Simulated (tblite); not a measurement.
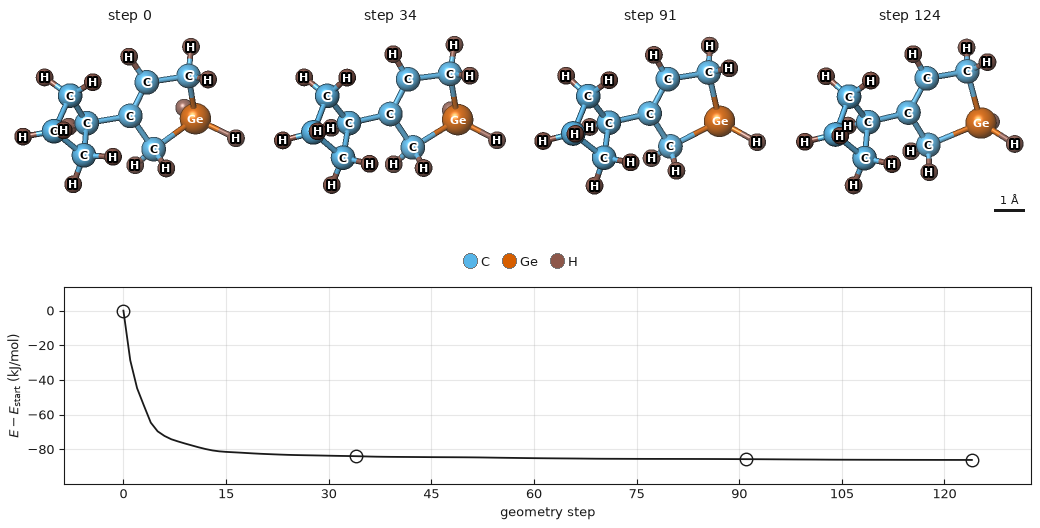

Frames of a relaxation of C₈H₁₄Ge, marked on the history of the run. Style: ball-and-stick. Shown at a tilt.

Theory: tblite, GFN2-xTB geometry optimisation, gas phase. 

Describe the path.

Answer. The atom that moves furthest after the best rigid fit is an H atom (1.04 Å). By element the largest moves are H 1.04 Å, C 0.36 Å, Ge 0.32 Å. Some distances before and after: C–H 1.137 → 1.081 Å, C–C 1.277 → 1.326 Å, C–C 1.531 → 1.495 Å, C–C 1.505 → 1.540 Å. Bond angles that change, for instance: H–C–H 119.2° → 109.3°, H–Ge–H 115.4° → 106.4°, C–C–H 107.9° → 116.8°. Among other motions, torsion angles change about C–Ge by about 30°, C–Ge by about 30°, C–C by about 25°. Over 124 geometry steps the energy falls by 86.2 kJ/mol. Cost: 2 s on 1 thread of Arm Neoverse N1, with other jobs on the host. From step 0 to 34: an H atom moves most (0.28 Å), energy −84.0 kJ/mol. From step 34 to 91: an H atom moves most (0.40 Å), energy −1.72 kJ/mol. From step 91 to 124: an H atom moves most (0.46 Å), energy −0.45 kJ/mol.

```
step  E − E(0), kJ/mol
   0              0.00
   1            -28.68
   2            -44.78
   3            -54.84
   4            -64.63
   5            -69.64
   6            -72.31
   7            -74.22
   8            -75.51
   9            -76.68
  10            -77.79
  16            -81.72
  22            -82.93
  28            -83.55
  34            -83.99
  40            -84.41
  46            -84.56
  52            -84.71
  58            -85.04
  64            -85.27
  70            -85.47
  76            -85.55
  82            -85.59
  88            -85.65
  94            -85.77
 100            -85.92
 106            -86.03
 112            -86.09
 118            -86.13
 124            -86.16
```
